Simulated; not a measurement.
# ZrCuGe2: a trial structure relaxed

Where does ZrCuGe2 go from the start given, MAX phase (211) type (P6_3/mmc, No. 194)?

Method: DFT PBE, scalar-relativistic, plane waves, PAW.

### Step 1. The structure to begin with

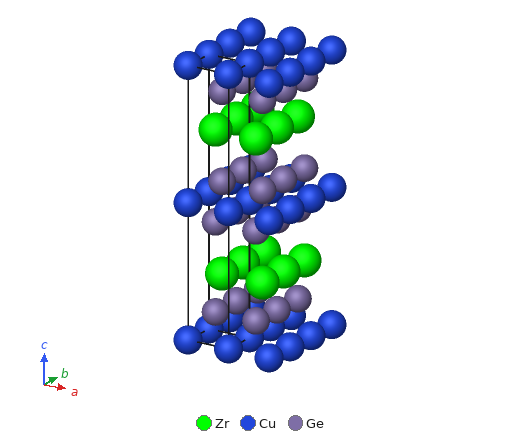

The starting structure, seen slightly off an axis (zirconium green, copper blue, germanium purple). 2×3×1 cells are drawn. Atoms on the faces are drawn again on the opposite ones.

As a file:

```
CELL_PARAMETERS angstrom
3.20570 0.00000 0.00000
-1.60285 2.77622 0.00000
0.00000 0.00000 14.34719
ATOMIC_POSITIONS crystal
Zr 0.33333 0.66667 0.75000
Zr 0.66667 0.33333 0.25000
Cu 0.00000 0.00000 0.50000
Cu 0.00000 0.00000 0.00000
Ge 0.33333 0.66667 0.41400
Ge 0.66667 0.33333 0.91400
Ge 0.66667 0.33333 0.58600
Ge 0.33333 0.66667 0.08600
```

### Step 2. A first look at the start

input.yaml reads:

```yaml
crystal:
  lattice:
    - [3.2057002804, 0.0, 0.0]
    - [-1.6028501402, 2.7762178797, 0.0]
    - [0.0, 0.0, 14.3471900661]
  atoms:
    - { symbol: Zr, position: [0.3333333333, 0.6666666667, 0.75] }
    - { symbol: Zr, position: [0.6666666667, 0.3333333333, 0.25] }
    - { symbol: Cu, position: [0.0, 0.0, 0.5] }
    - { symbol: Cu, position: [0.0, 0.0, 0.0] }
    - { symbol: Ge, position: [0.3333333333, 0.6666666667, 0.414] }
    - { symbol: Ge, position: [0.6666666667, 0.3333333333, 0.914] }
    - { symbol: Ge, position: [0.6666666667, 0.3333333333, 0.586] }
    - { symbol: Ge, position: [0.3333333333, 0.6666666667, 0.086] }
basis:
  ecutwfc: 420
kpoints:
  mp_grid: { grid: [6, 6, 2] }
hamiltonian:
  xc: pbe
scf:
  occupations: { method: gaussian, width: 0.1 }
  lower_state_search: "off"
output:
  forces: true
  stress: true
  eigenvalues: true
```

Run with:

```
dft run input.yaml --threads 1 --pin off --max-ram 2560MiB --backend cpu --events-out ev --progress --plain --runs-dir out
```

What it wrote, shortened:

```text
Warning: RAYON_NUM_THREADS=1 ignored (pool sized by the plan → 1); use --threads N
[...]
Pseudopotentials: kind: paw
Pseudopotential: Zr, paw, valence charge 12, recommended cutoff 420 eV (normal), Zr.paw
Pseudopotential: Cu, paw, valence charge 19, recommended cutoff 420 eV (normal), Cu.paw
Pseudopotential: Ge, paw, valence charge 14, recommended cutoff 420 eV (normal), Ge.paw
Functional definition: PBE
[...]
Crystal: 8 atoms, lattice volume = 127.686 Å³
Basis set: ecut = 420 eV, 2543 PW (Γ), exchange–correlation on 48×48×192 points (8 copies of the dense FFT grid, shifted against one another)
Bands: 71, of which v1, the nominal top of the filled ones, is band 59 counted from 1 (58 counted from 0)
[...]
Entropy (-TS):   -0.048055 eV (-6.007 meV/atom)
Fermi energy:    15.392781 eV
[...]
--- Forces (eV/Å), atoms counted from 1 ---
  atom   1  Zr     0.00000000    -0.00000000     0.00000000
  atom   2  Zr     0.00000000     0.00000000     0.00000000
  atom   3  Cu     0.00000000    -0.00000000     0.00000000
  atom   4  Cu    -0.00000000     0.00000000     0.00000000
  atom   5  Ge     0.00000000     0.00000000    -3.92796885
  atom   6  Ge    -0.00000000    -0.00000000    -3.92796885
  atom   7  Ge     0.00000000    -0.00000000     3.92796885
  atom   8  Ge     0.00000000     0.00000000     3.92796885
[...]
--- Stress (GPa, compression-positive) ---
       29.121067      -0.000000       0.000000
       -0.000000      29.121067       0.000000
        0.000000       0.000000      19.092946
  P = ⅓ Tr σ = 25.7784 GPa (257.784 kbar)
--- Band table (eV; the first three rows and the last of 14) ---
[...]
```

It took 6.8 s on 1 thread of Arm Neoverse V2, shared host; peak memory 0.46 GiB.

The probe gives pressure 25.8 GPa, largest force 3.93 eV/Å, gap on this mesh none (metal). Stress or forces are large, so a loose relaxation on a coarse mesh comes first.

### Step 3. Rough relaxation on the coarse mesh

input.yaml: that of step 2 with these lines changed.

```diff
@@ -27 +27,6 @@
   eigenvalues: true
+relax:
+  adjacent_minimum: "off"
+  f_tol: 0.04
+  max_steps: 70
+  cell: { stress_tol: 0.4 }
```

Run with:

```
dft run input.yaml --threads 1 --pin off --max-ram 2560MiB --backend cpu --events-out ev --progress --plain --runs-dir out
```

What it wrote:

```text
Warning: RAYON_NUM_THREADS=1 ignored (pool sized by the plan → 1); use --threads N
Engine: dft, aarch64-unknown-linux-gnu
Pseudopotentials: kind: paw
Pseudopotential: Zr, paw, valence charge 12, recommended cutoff 420 eV (normal), Zr.paw
Pseudopotential: Cu, paw, valence charge 19, recommended cutoff 420 eV (normal), Cu.paw
Pseudopotential: Ge, paw, valence charge 14, recommended cutoff 420 eV (normal), Ge.paw
Functional definition: PBE
  parameter kappa = 0.804
  parameter beta = 0.06672455060314922
  exchange = pbe_x(kappa = kappa, mu = beta*pi^2/3)
  correlation = pbe_c(beta = beta)
Crystal: 8 atoms, lattice volume = 127.686 Å³
Basis set: ecut = 420 eV, 2543 PW (Γ), exchange–correlation on 48×48×192 points (8 copies of the dense FFT grid, shifted against one another)
Bands: 71, of which v1, the nominal top of the filled ones, is band 59 counted from 1 (58 counted from 0)
Symmetry: 24 space group operations
Space group: P63/mmc (ITA 194), of the structure as read, at distance tolerance 5.0e-5 Å
k-points: 14 of 72
Non-local potential: Zr, projectors of the file, l = 0: 3, l = 1: 2, l = 2: 2, l = 3: 2
Non-local potential: Cu, projectors of the file, l = 0: 3, l = 1: 2, l = 2: 3, l = 3: 1
Non-local potential: Ge, projectors of the file, l = 0: 2, l = 1: 2, l = 2: 3, l = 3: 1
PAW form: soft (Blöchl's): semilocal exchange-correlation on the pseudo side does not see the compensation charge
PAW one-centre angular grid: Zr, 590 points (default); XC on 64 Gauss nodes
PAW one-centre angular grid: Cu, 590 points (default); XC on 64 Gauss nodes
PAW one-centre angular grid: Ge, 590 points (default); XC on 64 Gauss nodes
Initial density: superposition of atomic densities (neutral atoms: chi_scale 0, normalization atom), corrected by the library's trained network
Initial wavefunctions: pseudopotential atomic-orbital guess
Functional: x = pbe(κ = 0.804, μ = 0.2195149727645171), c = pbe(β = 0.06672455060314922)
SCF iter   1: F=—  HF=-38793.845095 eV  |F-HF|=—  |Δ(HF+E_count)|=         —  Δρ=6.26e-3  dr2=1.50e-1  ethr=1.77e-3  ⟨swp⟩=5.4  Hψ=3380  notcnv=0  defer=1
preconditioner: auto → Kerker (q_TF=auto, 2.693 Å⁻¹)  [metal: Δε(μ)=0.017 eV  Ē_g=18.242 eV  σ=0.100 eV  W_gap=0.09  n_scr=54 (ndim 8)  ℏωp=32.5 eV  f_vac=0.000  D(μ)=8.99/eV (n_scr^D=94)]
SCF iter   2: F=—  HF=-38793.835710 eV  |F-HF|=—  |Δ(HF+E_count)|=   9.39e-3  Δρ=3.44e-3  dr2=5.05e-2  ethr=1.27e-4  ⟨swp⟩=1.0  Hψ=1148  notcnv=0  defer=3
SCF iter   3: F=—  HF=-38793.832335 eV  |F-HF|=—  |Δ(HF+E_count)|=   3.38e-3  Δρ=3.83e-3  dr2=1.91e-2  ethr=4.28e-5  ⟨swp⟩=2.0  Hψ=1196  notcnv=0  defer=3
SCF iter   4: F=—  HF=-38793.828868 eV  |F-HF|=—  |Δ(HF+E_count)|=   3.47e-3  Δρ=6.90e-4  dr2=7.33e-4  ethr=1.62e-5  ⟨swp⟩=2.0  Hψ=1182  notcnv=0  defer=3
SCF iter   5: F=—  HF=-38793.828817 eV  |F-HF|=—  |Δ(HF+E_count)|=   5.03e-5  Δρ=1.98e-4  dr2=8.10e-5  ethr=6.21e-7  ⟨swp⟩=1.9  Hψ=1223  notcnv=0  defer=3
SCF iter   6: F=—  HF=-38793.828837 eV  |F-HF|=—  |Δ(HF+E_count)|=   2.00e-5  Δρ=5.19e-5  dr2=2.94e-6  ethr=6.86e-8  ⟨swp⟩=2.0  Hψ=1374  notcnv=0  defer=3
SCF iter   7: F=—  HF=-38793.828838 eV  |F-HF|=—  |Δ(HF+E_count)|=   1.02e-6  Δρ=3.06e-5  dr2=9.45e-7  ethr=2.49e-9  ⟨swp⟩=2.0  Hψ=1582  notcnv=0  defer=3
SCF iter   8: F=-38793.828838 eV  HF=-38793.828838 eV  |F-HF|=8.86e-8  |Δ(HF+E_count)|=   6.20e-7  Δρ=7.79e-6  dr2=7.48e-8  ethr=8.47e-11  ⟨swp⟩=7.3  Hψ=4250  notcnv=0
SCF 1 converged in 8 iterations: F = -38793.828838 eV  dr2 = 7.48e-8
relax step   1: F+E_penalty+E_count = -38793.82883771 eV  Δ(F+E_penalty+E_count) = +0.000e0 eV  max|allowed force component| = 3.928e0 eV/Å  Δτ_max = 0.0000 Å  P = +25.778 GPa  Ω = 127.686 Å³  (8 SCF iters, dr2 threshold 1.00e-7 eV, accepted)
[... from here on, the SCF cycles and remarks between the steps are left out ...]
relax step   2: F+E_penalty+E_count = -38796.26497014 eV  Δ(F+E_penalty+E_count) = -2.436e0 eV  max|allowed force component| = 1.717e0 eV/Å  Δτ_max = 0.1066 Å  P = +8.562 GPa  Ω = 138.279 Å³  energy of the carried Pulay correction = -3.506e-3 eV  (9 SCF iters, dr2 threshold 8.00e-7 eV, accepted)
relax step   3: F+E_penalty+E_count = -38796.91429004 eV  Δ(F+E_penalty+E_count) = -6.493e-1 eV  max|allowed force component| = 5.656e-1 eV/Å  Δτ_max = 0.1205 Å  P = +4.479 GPa  Ω = 141.093 Å³  energy of the carried Pulay correction = -4.391e-3 eV  (8 SCF iters, dr2 threshold 8.00e-7 eV, accepted)
relax step   4: F+E_penalty+E_count = -38797.28489567 eV  Δ(F+E_penalty+E_count) = -3.706e-1 eV  max|allowed force component| = 4.959e-2 eV/Å  Δτ_max = 0.0938 Å  P = +1.039 GPa  Ω = 144.788 Å³  energy of the carried Pulay correction = -5.526e-3 eV  (9 SCF iters, dr2 threshold 8.00e-7 eV, accepted)
relax step   5: F+E_penalty+E_count = -38797.48532871 eV  Δ(F+E_penalty+E_count) = -2.004e-1 eV  max|allowed force component| = 1.810e-1 eV/Å  Δτ_max = 0.0383 Å  P = -0.938 GPa  Ω = 146.440 Å³  energy of the carried Pulay correction = -6.023e-3 eV  (7 SCF iters, dr2 threshold 8.00e-7 eV, accepted)
relax step   6: F+E_penalty+E_count = -38797.68312825 eV  Δ(F+E_penalty+E_count) = -1.978e-1 eV  max|allowed force component| = 1.940e-2 eV/Å  Δτ_max = 0.0128 Å  P = -1.271 GPa  Ω = 145.288 Å³  energy of the carried Pulay correction = -5.677e-3 eV  (7 SCF iters, dr2 threshold 8.00e-7 eV, accepted)
relax step   7: F+E_penalty+E_count = -38797.97755512 eV  Δ(F+E_penalty+E_count) = -2.944e-1 eV  max|allowed force component| = 2.967e-1 eV/Å  Δτ_max = 0.0441 Å  P = -1.285 GPa  Ω = 142.561 Å³  energy of the carried Pulay correction = -4.846e-3 eV  (8 SCF iters, dr2 threshold 8.00e-7 eV, accepted)
relax step   8: F+E_penalty+E_count = -38798.08253742 eV  Δ(F+E_penalty+E_count) = -1.050e-1 eV  max|allowed force component| = 8.515e-2 eV/Å  Δτ_max = 0.0049 Å  P = -1.395 GPa  Ω = 139.737 Å³  energy of the carried Pulay correction = -3.967e-3 eV  (9 SCF iters, dr2 threshold 8.00e-7 eV, accepted)
relax step   9: F+E_penalty+E_count = -38798.10707694 eV  Δ(F+E_penalty+E_count) = -2.454e-2 eV  max|allowed force component| = 9.033e-2 eV/Å  Δτ_max = 0.0224 Å  P = -0.292 GPa  Ω = 139.261 Å³  energy of the carried Pulay correction = -3.817e-3 eV  (7 SCF iters, dr2 threshold 8.00e-7 eV, accepted)
relax step  10: F+E_penalty+E_count = -38798.10973882 eV  Δ(F+E_penalty+E_count) = -2.662e-3 eV  max|allowed force component| = 4.164e-2 eV/Å  Δτ_max = 0.0134 Å  P = +0.157 GPa  Ω = 138.580 Å³  energy of the carried Pulay correction = -3.601e-3 eV  (6 SCF iters, dr2 threshold 5.10e-7 eV, accepted)
relax step  11: F+E_penalty+E_count = -38798.11020286 eV  Δ(F+E_penalty+E_count) = -4.640e-4 eV  max|allowed force component| = 1.413e-4 eV/Å  Δτ_max = 0.0037 Å  P = -0.057 GPa  Ω = 138.800 Å³  energy of the carried Pulay correction = -3.671e-3 eV  (6 SCF iters, dr2 threshold 1.08e-7 eV, accepted)
relax step  12: F+E_penalty+E_count = -38798.22592440 eV  Δ(F+E_penalty+E_count) = -1.157e-1 eV  max|allowed force component| = 5.021e-3 eV/Å  Δτ_max = 0.0000 Å  P = +1.266 GPa  Ω = 138.800 Å³  stress off target by 3.47e0 GPa  SCF on the basis re-selected at this cell (its energy is not comparable with the rows above)  (8 SCF iters)
relax step  13: F+E_penalty+E_count = -38798.25321943 eV  Δ(F+E_penalty+E_count) = -2.730e-2 eV  max|allowed force component| = 2.467e-4 eV/Å  Δτ_max = 0.0030 Å  P = +0.427 GPa  Ω = 139.766 Å³  energy of the carried Pulay correction = -2.784e-4 eV  (7 SCF iters, dr2 threshold 8.00e-7 eV, accepted)
relax step  14: F+E_penalty+E_count = -38798.25718320 eV  Δ(F+E_penalty+E_count) = -3.964e-3 eV  max|allowed force component| = 8.744e-4 eV/Å  Δτ_max = 0.0019 Å  P = +0.060 GPa  Ω = 140.215 Å³  energy of the carried Pulay correction = -4.150e-4 eV  (7 SCF iters, dr2 threshold 8.00e-7 eV, accepted)
relax step  15: F+E_penalty+E_count = -38798.25757975 eV  Δ(F+E_penalty+E_count) = -3.966e-4 eV  max|allowed force component| = 9.011e-4 eV/Å  Δτ_max = 0.0000 Å  P = +0.054 GPa  Ω = 140.215 Å³  stress off target by 6.95e-2 GPa  SCF on the basis re-selected at this cell (its energy is not comparable with the rows above)  (6 SCF iters)
basis re-selected at this cell: Δ(F+E_penalty+E_count) = -3.966e-4 eV, ΔP = -0.007 GPa vs the last step (what re-selecting the basis moved, of the pressure what is left beyond the Pulay correction that the steps carried, after the strain that the cell walked since its last selection, with what the two solves' SCF thresholds leave and, on support functions, any second-order correction that the steps lacked; it is no measure of the basis error at this ecutwfc). This SCF's stress stands 6.95e-2 GPa from its target on what of the cell is left free (relax.cell.stress_tol is 4.00e-1 GPa) and its largest allowed force component is 9.01e-4 eV/Å (relax.f_tol is 4.00e-2 eV/Å): within both
SCF converged after 6 iterations
Free energy (F): -38798.257580 eV
Harris-Foulkes:  -38798.257580 eV  (|F-HF|=6.18e-10)
Internal energy: -38798.233729 eV  (E = F + TS)
E sigma→0 (E₀):  -38798.245654 eV
Entropy (-TS):   -0.023851 eV (-2.981 meV/atom)
Fermi energy:    13.594024 eV
--- Per-component energies (eV) ---
  E_band       = -1363.876254
  E_kinetic    = 1712.394682
  E_local      = -21253.214859  (includes V_loc(G=0)·N_el)
  E_nonlocal   = 2617.471572
  E_hartree    = 9375.461136
  E_xc         = -804.869352
  E_vxc        = -871.602683  (∫ρ·V_xc dr)
  E_paw        = -17315.498224  (= ΣΔE_a)
  E_vpaw       = -2319.849058  (= ΣTr[D̂ρ^β])
  E_aug_tail   = 0.001829  (compensation charges beyond the density's cutoff)
  E_ewald      = -13129.980511
  E_smearing   = -0.023851  (= −TS)
  E_closure    = -0.000000  (closes the sum)
  Σ components = -38798.257580   (vs F -38798.257580, Δ=0.00e0)
--- Forces (eV/Å), atoms counted from 1 ---
  atom   1  Zr     0.00000000     0.00000000     0.00000000
  atom   2  Zr    -0.00000000    -0.00000000    -0.00000000
  atom   3  Cu     0.00000000    -0.00000000     0.00000000
  atom   4  Cu     0.00000000     0.00000000     0.00000000
  atom   5  Ge    -0.00000000     0.00000000     0.00090114
  atom   6  Ge    -0.00000000    -0.00000000     0.00090114
  atom   7  Ge     0.00000000    -0.00000000    -0.00090114
  atom   8  Ge     0.00000000     0.00000000    -0.00090114
  max |Σ_I F_I| component: 2.31e-17 eV/Å
--- Stress (GPa, compression-positive) ---
        0.045926      -0.000000      -0.000000
        0.000000       0.045926       0.000000
       -0.000000       0.000000       0.069460
  P = ⅓ Tr σ = 0.0538 GPa (0.538 kbar)
--- Band table (eV; the first three rows and the last of 14) ---
  k-point 0: bands = ["-99.1734", "-99.1734", "-56.6599", "-56.6599", "-56.4997", "-56.4997", "-56.4997", "-56.4997", "-35.0564", "-35.0564", "-13.2328", "-13.2327", "-12.4744", "-12.4744", "-12.4744", "-12.4744", "-11.1309", "-11.1309", "-11.1307", "-11.1307", "-11.1300", "-11.1300", "-11.1298", "-11.1298", "-11.0173", "-11.0153", "-11.0138", "-11.0119", "-10.9980", "-10.9980", "-10.9972", "-10.9972", "-10.9967", "-10.9967", "-10.9959", "-10.9959", "1.6122", "1.8585", "2.1805", "2.5446", "6.9981", "7.9334", "8.7847", "9.9643", "10.4096", "10.6093", "10.6093", "10.6093", "10.6093", "10.8130", "10.8130", "10.8131", "10.8131", "10.9503", "11.2125", "11.9753", "14.7726", "14.7726", "14.7748", "14.7748", "16.4957", "17.3109", "17.3109", "17.3146", "17.3146", "17.4090", "20.0617", "20.9203", "20.9203", "20.9434", "20.9434"]
[... 3 lines left out ...]
--- Relaxed structure (13 steps of the walk, 13 accepted, 2 SCFs on fresh bases) ---
  F+E_penalty+E_count = -38798.25757975 eV   max|allowed force component| = 9.011e-4 eV/Å   (the final SCF, on the basis selected at the relaxed cell)
  cell:  # Å, volume = 140.2154 Å³
    - [3.0330283539033043, 4.0102739815719917e-33, -1.634761368284124e-33]
    - [-1.5165141769516521, 2.62667960487876, 3.2186997822125107e-34]
    - [-8.779697418532768e-33, -2.5607450804053906e-33, 17.599984034708438]
  atoms:
    - { symbol: Zr, position: [0.3333333333333333, 0.6666666666666666, 0.7500000000000001] }
    - { symbol: Zr, position: [0.6666666666666666, 0.3333333333333333, 0.25] }
    - { symbol: Cu, position: [2.1207249377687594e-33, -1.92942084875634e-34, 0.5] }
    - { symbol: Cu, position: [2.2365053805188867e-33, 6.164029902581117e-34, -2.9849737555486934e-19] }
    - { symbol: Ge, position: [0.3333333333333333, 0.6666666666666666, 0.38766899043143904] }
    - { symbol: Ge, position: [0.6666666666666666, 0.3333333333333333, 0.8876689904314392] }
    - { symbol: Ge, position: [0.6666666666666666, 0.3333333333333333, 0.6123310095685608] }
    - { symbol: Ge, position: [0.3333333333333333, 0.6666666666666666, 0.11233100956856089] }
```

Run time: 2.2 min. Hardware: 1 thread of Arm Neoverse V2, shared host; peak memory 0.5 GiB.

Step by step:

| step | energy from step 1 (eV/cell) | largest force component (eV/Å) | pressure (GPa) | volume (Å³) |
| --- | --- | --- | --- | --- |
| 1 | 0.0000 | 3.9280 | 25.78 | 127.69 |
| 2 | -2.4361 | 1.7170 | 8.56 | 138.28 |
| 3 | -3.0855 | 0.5656 | 4.48 | 141.09 |
| 4 | -3.4561 | 0.0496 | 1.04 | 144.79 |
| 5 | -3.6565 | 0.1810 | -0.94 | 146.44 |
| 6 | -3.8543 | 0.0194 | -1.27 | 145.29 |
| 7 | -4.1487 | 0.2967 | -1.29 | 142.56 |
| 8 | -4.2537 | 0.0852 | -1.40 | 139.74 |
| 9 | -4.2782 | 0.0903 | -0.29 | 139.26 |
| 10 | -4.2809 | 0.0416 | 0.16 | 138.58 |
| 11 | -4.2814 | 0.0001 | -0.06 | 138.80 |
| 12 | -4.3971 | 0.0050 | 1.27 | 138.80 |
| 13 | -4.4244 | 0.0002 | 0.43 | 139.77 |
| 14 | -4.4283 | 0.0009 | 0.06 | 140.22 |
| 15 | -4.4287 | 0.0009 | 0.05 | 140.22 |

Step 1 is the start. Steps 12, 15 each repeat the geometry before them on a plane-wave basis chosen anew, so the energy can jump there without any move.

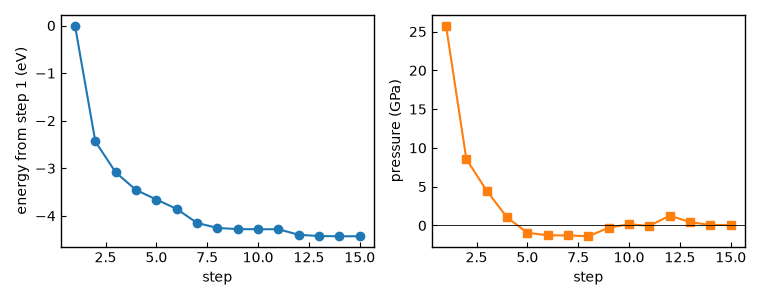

Energy and pressure along the relaxation.

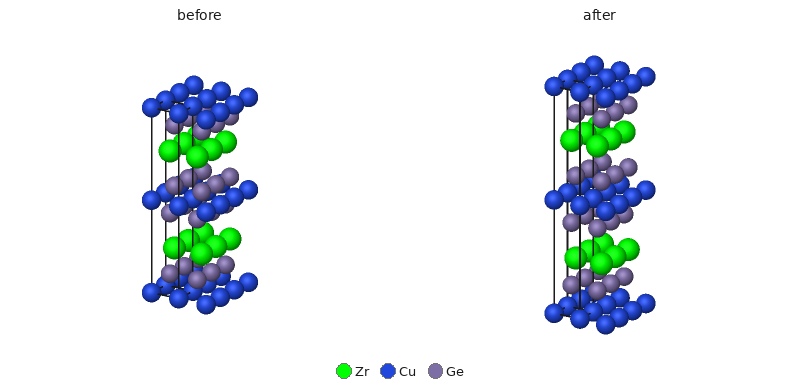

Before and after, at one scale.

|  | before | after | change |
| --- | --- | --- | --- |
| a (Å) | 3.206 | 3.033 | -5.4 % |
| b (Å) | 3.206 | 3.033 | -5.4 % |
| c (Å) | 14.347 | 17.600 | +22.7 % |
| volume (Å³/atom) | 15.96 | 17.53 | +9.8 % |
| shortest distance (Å) | 2.224 | 2.641 | +18.7 % |
| space group (0.01 Å) | P6_3/mmc | P6_3/mmc | same |

The run keeps the 24 symmetry operations of the start, so it could not have lowered the symmetry.

(Continued in part 2 of 4.)
